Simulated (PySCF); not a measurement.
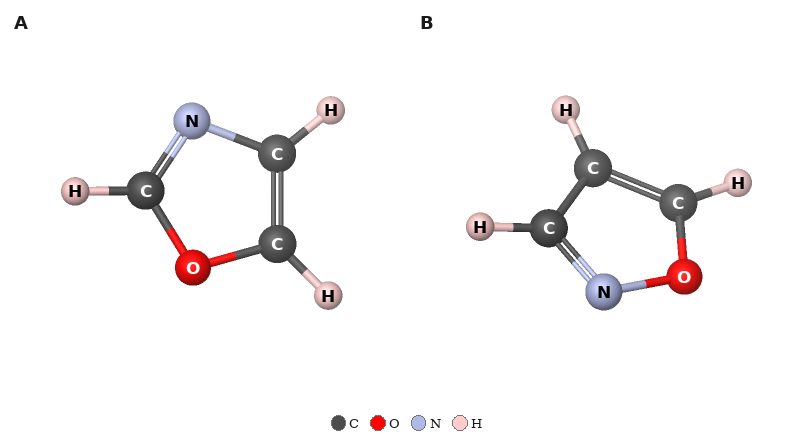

2 stationary structures of one formula. Geometries: GFN2-xTB. Electronic energies: PBE0/pcSseg-1 (PySCF 2.14.0), without zero-point energy. No frequency run is at hand to confirm each as a minimum.

**How are they related?**

They are constitutional isomers of C3H3NO: A `c1cocn1`, B `c1cnoc1`.

**Which is lowest in energy, and by how much?**

A is lowest (Cs); B lies 1.026 eV above it (Cs).

Time and hardware: of two timed runs behind this (PBE0/pcSseg-1 NMR shielding; inputs of 8 atoms), the shorter needed 5.2 s of wall time and the longer 8.8 s, on one thread (processor not recorded).
